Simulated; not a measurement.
## Geometry relaxation, with input and output: HfZrTe4 (part 1 of 2)

The run: geometry relaxation of HfZrTe4 (P2/m, 6 atoms in the cell). Method and program: DFT PBE, scalar-relativistic, plane waves, PAW, no spin polarisation.

The structure was made by a generator, so it may or may not be a known phase. Figures and captions count atoms from 1; the log counts them from 0 in places.

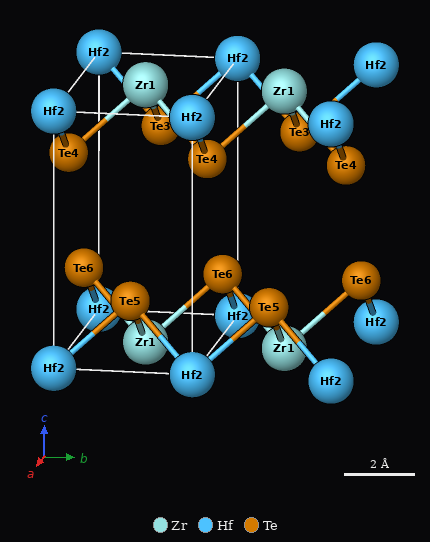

*The structure as given in the input (ball-and-stick view of the cell of the calculation, repeated 1 × 2 × 1, seen slightly off an axis; atoms are numbered from 1 in the order of the input). An atom can appear more than once, as a periodic image.*

Near neighbours in the periodic cell (some may lie outside the picture): Zr has 6 Te at 2.96 Å; Hf has 6 Te at 2.94 Å; Te has 2 Hf at 2.94 Å and 1 Zr at 2.96 Å; Te has 1 Hf at 2.94 Å and 2 Zr at 2.96 Å.

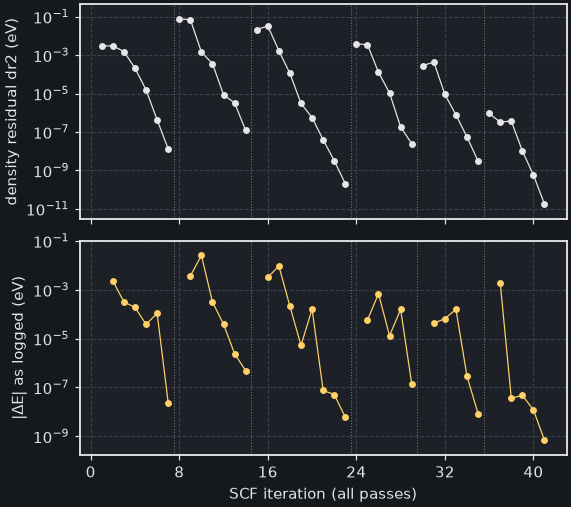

*Convergence of the self-consistent field: density residual dr2 and size of the energy change against the SCF iteration. The dotted lines part the SCF passes of the relaxation: geometry steps, rejected trials and re-solves on a re-selected basis.*

The 6 passes take 6 to 9 iterations each, 41 in all.

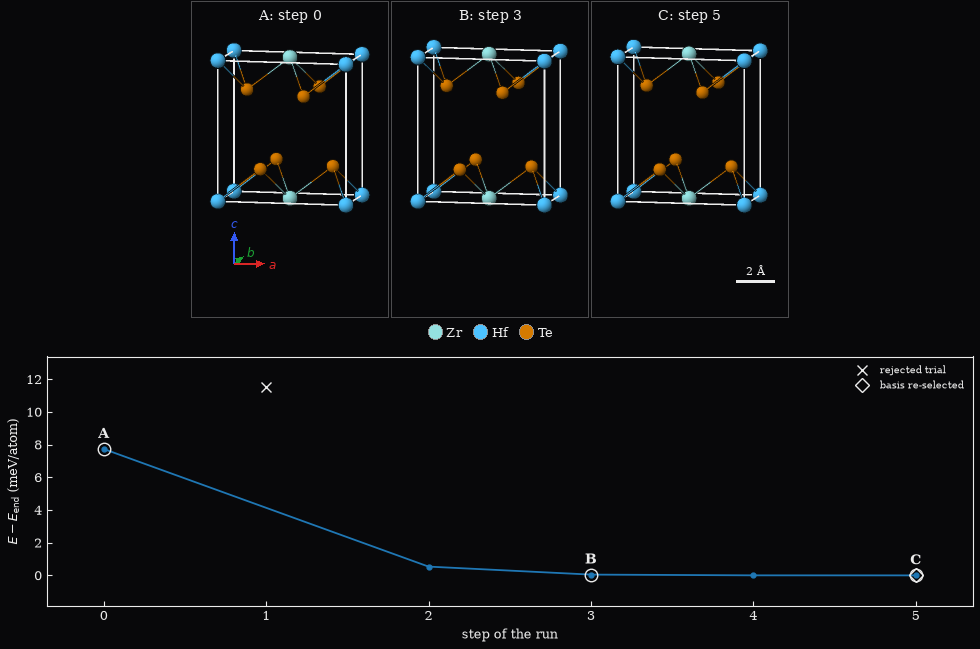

*Frames of the relaxation (ball-and-stick view of the cell of the calculation, seen slightly off an axis) above the curves, on which the letters mark them (the first geometry is step 0 here and step 1 in the log).*

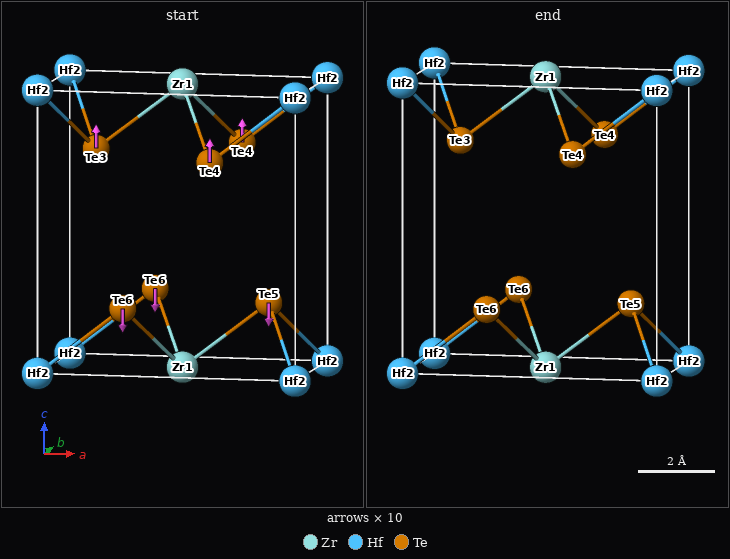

*Before (left) and after (right) the relaxation, at one scale (ball-and-stick view of the cell of the calculation, seen slightly off an axis). The pink arrows give the displacements (without the part carried along by the change of the cell), magnified 10 times.*

The largest moves relative to the cell, 0.068 Å, are those of Te3, Te4, Te5 and Te6. Zr and Hf stay in place. The drawn cell changes at constant volume: a 7.004 → 6.916 Å (−1.3 %), b 4.039 → 3.987 Å (−1.3 %), c 7.595 → 7.791 Å (+2.6 %). Among the contacts that change: Zr1–Te3 2.956 → 2.920 Å, Hf2–Te3 2.939 → 2.903 Å. The space group stays P2/m (No. 10). The energy falls by 7.7 meV per atom in 4 geometry steps. The largest force component goes from 0.35 to 0.005 eV/Å. The pressure goes from −2.05 to −0.19 GPa. The line search rejected the trial step at point 1 (counted from 0) and went back. A last SCF at the same geometry on a re-selected plane-wave basis shifts the energy by next to nothing (0.0 meV per atom). (Atoms are counted from 1 in the order of the input.)

The input and output of the run follow.

### The input
```yaml
crystal:
  lattice:
    - [7.0040707269, 0.0, -0.0007171974]
    - [0.0, 4.0393456672, 0.0]
    - [-0.0008596793, 0.0, 7.5945561074]
  atoms:
    - { symbol: Zr, position: [0.5, 0.5, 0.0] }
    - { symbol: Hf, position: [0.0, 0.0, 0.0] }
    - { symbol: Te, position: [0.164754866, 0.5, 0.7634640317] }
    - { symbol: Te, position: [0.6690215118, 0.0, 0.7625001417] }
    - { symbol: Te, position: [0.835245134, 0.5, 0.2365359683] }
    - { symbol: Te, position: [0.3309784882, 0.0, 0.2374998583] }
basis:
  ecutwfc: 420
kpoints:
  mp_grid: { grid: [6, 10, 6] }
hamiltonian:
  xc: pbe
scf:
  occupations: { method: gaussian, width: 0.1 }
output:
  forces: true
  stress: true
  eigenvalues: true
relax:
  adjacent_minimum: "off"
  f_tol: 0.01
  max_steps: 30
  cell: { stress_tol: 0.1, fix: [volume] }
```

Command:
```bash
dft run input.yaml --threads 4 --pin off --max-ram 8192MiB --backend cpu --events-out ev --progress --plain --runs-dir out
```

### Output
```
Engine: dft, aarch64-unknown-linux-gnu
Pseudopotentials: kind: paw
Pseudopotential: Zr, paw, valence charge 12, recommended cutoff 420 eV (normal), Zr.paw
Pseudopotential: Hf, paw, valence charge 26, recommended cutoff 420 eV (normal), Hf.paw
Pseudopotential: Te, paw, valence charge 16, recommended cutoff 420 eV (normal), Te.paw
Functional definition: PBE
  parameter kappa = 0.804
  parameter beta = 0.06672455060314922
  exchange = pbe_x(kappa = kappa, mu = beta*pi^2/3)
  correlation = pbe_c(beta = beta)
Crystal: 6 atoms, lattice volume = 214.864 Å³
Basis set: ecut = 420 eV, 4203 PW (Γ), exchange–correlation on 96×54×108 points (8 copies of the dense FFT grid, shifted against one another)
Bands: 62, of which v1, the nominal top of the filled ones, is band 51 counted from 1 (50 counted from 0)
Symmetry: 4 space group operations
Space group: P2/m (ITA 10), of the structure as read, at distance tolerance 6.0e-5 Å
k-points: 120 of 360
Non-local potential: Zr, projectors of the file, l = 0: 3, l = 1: 2, l = 2: 2, l = 3: 2
Non-local potential: Hf, projectors of the file, l = 0: 3, l = 1: 2, l = 2: 2, l = 3: 3
Non-local potential: Te, projectors of the file, l = 0: 2, l = 1: 2, l = 2: 2, l = 3: 2
PAW form: soft (Blöchl's): semilocal exchange-correlation on the pseudo side does not see the compensation charge
PAW one-centre angular grid: Zr, 590 points (default); XC on 64 Gauss nodes
PAW one-centre angular grid: Hf, 590 points (default); XC on 64 Gauss nodes
PAW one-centre angular grid: Te, 590 points (default); XC on 64 Gauss nodes
Initial density: superposition of atomic densities (neutral atoms: chi_scale 0, normalization atom), corrected by the library's trained network
Initial wavefunctions: pseudopotential atomic-orbital guess
Functional: x = pbe(κ = 0.804, μ = 0.2195149727645171), c = pbe(β = 0.06672455060314922)
SCF iter   1: F=—  HF=-47830.120775 eV  |F-HF|=—  |Δ(HF+E_count)|=         —  Δρ=1.38e-3  dr2=2.99e-3  ethr=1.77e-3  ⟨swp⟩=6.7  Hψ=27326  notcnv=0  defer=3
preconditioner: auto → LDOS  [metal: Δε(μ)=0.010 eV  Ē_g=9.552 eV  σ=0.100 eV  W_gap=0.05  n_scr=46 (ndim 8)  ℏωp=17.2 eV  f_vac=0.155  D(μ)=1.33/eV (n_scr^D=4)  β→1.0]
SCF iter   2: F=—  HF=-47830.123075 eV  |F-HF|=—  |Δ(HF+E_count)|=   2.30e-3  Δρ=5.73e-4  dr2=3.06e-3  ethr=2.93e-6  ⟨swp⟩=3.0  Hψ=15698  notcnv=0  defer=6
SCF iter   3: F=—  HF=-47830.122758 eV  |F-HF|=—  |Δ(HF+E_count)|=   3.18e-4  Δρ=3.68e-4  dr2=1.55e-3  ethr=2.93e-6  ⟨swp⟩=2.0  Hψ=12727  notcnv=0  defer=6
SCF iter   4: F=—  HF=-47830.122568 eV  |F-HF|=—  |Δ(HF+E_count)|=   1.90e-4  Δρ=1.50e-4  dr2=2.08e-4  ethr=1.52e-6  ⟨swp⟩=2.0  Hψ=8180  notcnv=0  defer=6
SCF iter   5: F=—  HF=-47830.122529 eV  |F-HF|=—  |Δ(HF+E_count)|=   3.81e-5  Δρ=3.72e-5  dr2=1.55e-5  ethr=2.03e-7  ⟨swp⟩=2.0  Hψ=8471  notcnv=0  defer=6
SCF iter   6: F=—  HF=-47830.122638 eV  |F-HF|=—  |Δ(HF+E_count)|=   1.09e-4  Δρ=7.65e-6  dr2=4.28e-7  ethr=1.52e-8  ⟨swp⟩=2.0  Hψ=8399  notcnv=0  defer=6
SCF iter   7: F=-47830.122638 eV  HF=-47830.122638 eV  |F-HF|=3.27e-10  |Δ(HF+E_count)|=   2.32e-8  Δρ=2.35e-6  dr2=1.31e-8  ethr=9.80e-11  ⟨swp⟩=10.5  Hψ=32697  notcnv=0
SCF 1 converged in 7 iterations: F = -47830.122638 eV  dr2 = 1.31e-8
  greatest PAW one-centre occupation: 0.998 electrons in one spin orbital (limit 2), on the Hf atom at site 1 (counted from 0), in its partial waves of l = 3
relax step   1: F+E_penalty+E_count = -47830.12263818 eV  Δ(F+E_penalty+E_count) = +0.000e0 eV  max|allowed force component| = 3.534e-1 eV/Å  Δτ_max = 0.0000 Å  P = -2.051 GPa  Ω = 214.864 Å³  fix = [volume]  reactions: volume -2.051 GPa  (7 SCF iters, dr2 threshold 1.00e-7 eV, accepted)
Basis set: ecut = 420 eV, 4227 PW (Γ), exchange–correlation on 96×54×108 points (8 copies of the dense FFT grid, shifted against one another)
Initial density: handed on by an earlier stage of this run
Initial wavefunctions: those handed on with the density
iter 1 solved again at ethr=7.01e-5 eV; its pass at ethr=3.10e-3 eV (dr2=7.15e-2 eV) is discarded
SCF iter   1: F=—  HF=-47830.122167 eV  |F-HF|=—  |Δ(HF+E_count)|=         —  Δρ=5.51e-3  dr2=7.46e-2  ethr=7.01e-5  ⟨swp⟩=1.7  Hψ=34520  notcnv=0
preconditioner: auto → LDOS  [metal: Δε(μ)=0.001 eV  Ē_g=9.708 eV  σ=0.100 eV  W_gap=0.01  n_scr=46 (ndim 8)  ℏωp=17.2 eV  f_vac=0.191  D(μ)=1.03/eV (n_scr^D=4)  β→1.0]
SCF iter   2: F=—  HF=-47830.125793 eV  |F-HF|=—  |Δ(HF+E_count)|=   3.63e-3  Δρ=4.93e-3  dr2=7.18e-2  ethr=7.01e-5  ⟨swp⟩=2.2  Hψ=14685  notcnv=0
SCF iter   3: F=—  HF=-47830.100038 eV  |F-HF|=—  |Δ(HF+E_count)|=   2.58e-2  Δρ=6.11e-4  dr2=1.45e-3  ethr=7.01e-5  ⟨swp⟩=2.0  Hψ=14524  notcnv=0
SCF iter   4: F=—  HF=-47830.099722 eV  |F-HF|=—  |Δ(HF+E_count)|=   3.16e-4  Δρ=2.41e-4  dr2=3.62e-4  ethr=1.42e-6  ⟨swp⟩=2.0  Hψ=13576  notcnv=0
SCF iter   5: F=—  HF=-47830.099761 eV  |F-HF|=—  |Δ(HF+E_count)|=   3.90e-5  Δρ=6.43e-5  dr2=8.74e-6  ethr=3.55e-7  ⟨swp⟩=2.0  Hψ=10196  notcnv=0
SCF iter   6: F=—  HF=-47830.099764 eV  |F-HF|=—  |Δ(HF+E_count)|=   2.39e-6  Δρ=2.76e-5  dr2=3.24e-6  ethr=8.57e-9  ⟨swp⟩=2.0  Hψ=13583  notcnv=0
SCF iter   7: F=-47830.099763 eV  HF=-47830.099763 eV  |F-HF|=6.44e-8  |Δ(HF+E_count)|=   4.84e-7  Δρ=8.20e-6  dr2=1.21e-7  ethr=5.88e-10  ⟨swp⟩=4.8  Hψ=34245  notcnv=0
SCF 2 converged in 7 iterations: F = -47830.099763 eV  dr2 = 1.21e-7
  greatest PAW one-centre occupation: 0.998 electrons in one spin orbital (limit 2), on the Hf atom at site 1 (counted from 0), in its partial waves of l = 0
relax step   2: F+E_penalty+E_count = -47830.09976327 eV  Δ(F+E_penalty+E_count) = +2.287e-2 eV  max|allowed force component| = 5.451e-1 eV/Å  Δτ_max = 0.1162 Å  P = +1.416 GPa  Ω = 214.864 Å³  energy of the carried Pulay correction = -2.395e-17 eV  fix = [volume]  (7 SCF iters, dr2 threshold 6.00e-7 eV, rejected (line search))
iter 1 solved again at ethr=2.04e-5 eV; its pass at ethr=3.10e-3 eV (dr2=2.09e-2 eV) is discarded
SCF iter   1: F=—  HF=-47830.171965 eV  |F-HF|=—  |Δ(HF+E_count)|=         —  Δρ=2.97e-3  dr2=2.16e-2  ethr=2.04e-5  ⟨swp⟩=1.8  Hψ=28649  notcnv=0
preconditioner: auto → LDOS  [metal: Δε(μ)=0.017 eV  Ē_g=9.635 eV  σ=0.100 eV  W_gap=0.10  n_scr=46 (ndim 8)  ℏωp=17.2 eV  f_vac=0.172  D(μ)=1.22/eV (n_scr^D=4)  β→1.0]
SCF iter   2: F=—  HF=-47830.175225 eV  |F-HF|=—  |Δ(HF+E_count)|=   3.26e-3  Δρ=2.74e-3  dr2=3.30e-2  ethr=2.04e-5  ⟨swp⟩=2.5  Hψ=14721  notcnv=0
SCF iter   3: F=—  HF=-47830.165864 eV  |F-HF|=—  |Δ(HF+E_count)|=   9.36e-3  Δρ=4.27e-4  dr2=1.71e-3  ethr=2.04e-5  ⟨swp⟩=2.0  Hψ=13344  notcnv=0
SCF iter   4: F=—  HF=-47830.165654 eV  |F-HF|=—  |Δ(HF+E_count)|=   2.09e-4  Δρ=1.76e-4  dr2=1.11e-4  ethr=1.68e-6  ⟨swp⟩=2.0  Hψ=8841  notcnv=0
SCF iter   5: F=—  HF=-47830.165649 eV  |F-HF|=—  |Δ(HF+E_count)|=   5.27e-6  Δρ=3.93e-5  dr2=3.07e-6  ethr=1.09e-7  ⟨swp⟩=2.3  Hψ=10257  notcnv=0
SCF iter   6: F=—  HF=-47830.165810 eV  |F-HF|=—  |Δ(HF+E_count)|=   1.61e-4  Δρ=1.44e-5  dr2=5.65e-7  ethr=3.01e-9  ⟨swp⟩=2.0  Hψ=13584  notcnv=0
SCF iter   7: F=—  HF=-47830.165810 eV  |F-HF|=—  |Δ(HF+E_count)|=   7.55e-8  Δρ=5.47e-6  dr2=3.91e-8  ethr=5.54e-10  ⟨swp⟩=2.0  Hψ=13567  notcnv=0
SCF iter   8: F=—  HF=-47830.165810 eV  |F-HF|=—  |Δ(HF+E_count)|=   5.10e-8  Δρ=1.66e-6  dr2=3.25e-9  ethr=3.83e-11  ⟨swp⟩=2.0  Hψ=10519  notcnv=0
SCF iter   9: F=-47830.165810 eV  HF=-47830.165810 eV  |F-HF|=1.46e-11  |Δ(HF+E_count)|=   6.12e-9  Δρ=3.06e-7  dr2=2.03e-10  ethr=1.00e-12  ⟨swp⟩=4.4  Hψ=33579  notcnv=0
SCF 3 converged in 9 iterations: F = -47830.165810 eV  dr2 = 2.03e-10
relax step   3: F+E_penalty+E_count = -47830.16581007 eV  Δ(F+E_penalty+E_count) = -4.317e-2 eV  max|allowed force component| = 2.795e-2 eV/Å  Δτ_max = 0.0528 Å  P = -0.560 GPa  Ω = 214.864 Å³  energy of the carried Pulay correction = -4.789e-18 eV  fix = [volume]  reactions: volume -0.560 GPa  (9 SCF iters, accepted)
Basis set: ecut = 420 eV, 4219 PW (Γ), exchange–correlation on 96×54×108 points (8 copies of the dense FFT grid, shifted against one another)
iter 1 solved again at ethr=3.40e-6 eV; its pass at ethr=3.10e-3 eV (dr2=3.47e-3 eV) is discarded
SCF iter   1: F=—  HF=-47830.169238 eV  |F-HF|=—  |Δ(HF+E_count)|=         —  Δρ=1.01e-3  dr2=3.78e-3  ethr=3.40e-6  ⟨swp⟩=2.0  Hψ=36020  notcnv=0
preconditioner: auto → LDOS  [metal: Δε(μ)=0.022 eV  Ē_g=9.649 eV  σ=0.100 eV  W_gap=0.12  n_scr=46 (ndim 8)  ℏωp=17.2 eV  f_vac=0.179  D(μ)=1.56/eV (n_scr^D=4)  β→1.0]
SCF iter   2: F=—  HF=-47830.169294 eV  |F-HF|=—  |Δ(HF+E_count)|=   5.64e-5  Δρ=7.87e-4  dr2=3.58e-3  ethr=3.40e-6  ⟨swp⟩=2.0  Hψ=13359  notcnv=0
SCF iter   3: F=—  HF=-47830.168602 eV  |F-HF|=—  |Δ(HF+E_count)|=   6.92e-4  Δρ=1.32e-4  dr2=1.30e-4  ethr=3.40e-6  ⟨swp⟩=2.0  Hψ=8879  notcnv=0
SCF iter   4: F=—  HF=-47830.168589 eV  |F-HF|=—  |Δ(HF+E_count)|=   1.31e-5  Δρ=5.31e-5  dr2=1.07e-5  ethr=1.27e-7  ⟨swp⟩=2.0  Hψ=10208  notcnv=0
SCF iter   5: F=—  HF=-47830.168745 eV  |F-HF|=—  |Δ(HF+E_count)|=   1.56e-4  Δρ=1.20e-5  dr2=1.83e-7  ethr=1.05e-8  ⟨swp⟩=2.0  Hψ=12368  notcnv=0
SCF iter   6: F=-47830.168746 eV  HF=-47830.168746 eV  |F-HF|=6.36e-9  |Δ(HF+E_count)|=   1.44e-7  Δρ=3.40e-6  dr2=2.47e-8  ethr=1.09e-10  ⟨swp⟩=6.7  Hψ=33315  notcnv=0
SCF 4 converged in 6 iterations: F = -47830.168746 eV  dr2 = 2.47e-8
relax step   4: F+E_penalty+E_count = -47830.16874563 eV  Δ(F+E_penalty+E_count) = -2.936e-3 eV  max|allowed force component| = 1.852e-2 eV/Å  Δτ_max = 0.0128 Å  P = -0.199 GPa  Ω = 214.864 Å³  energy of the carried Pulay correction = -4.789e-18 eV  fix = [volume]  reactions: volume -0.199 GPa  (6 SCF iters, dr2 threshold 1.11e-7 eV, accepted)
Basis set: ecut = 420 eV, 4217 PW (Γ), exchange–correlation on 96×54×108 points (8 copies of the dense FFT grid, shifted against one another)
iter 1 solved again at ethr=2.92e-7 eV; its pass at ethr=3.10e-3 eV (dr2=2.98e-4 eV) is discarded
```

Timing: the PBE fixed-volume relaxation behind this (6 atoms in its input) needed 2.4 min of wall time on 4 threads of Arm Neoverse V2, with a peak memory of 1.4 GiB. The host was shared, and the program was a development build.
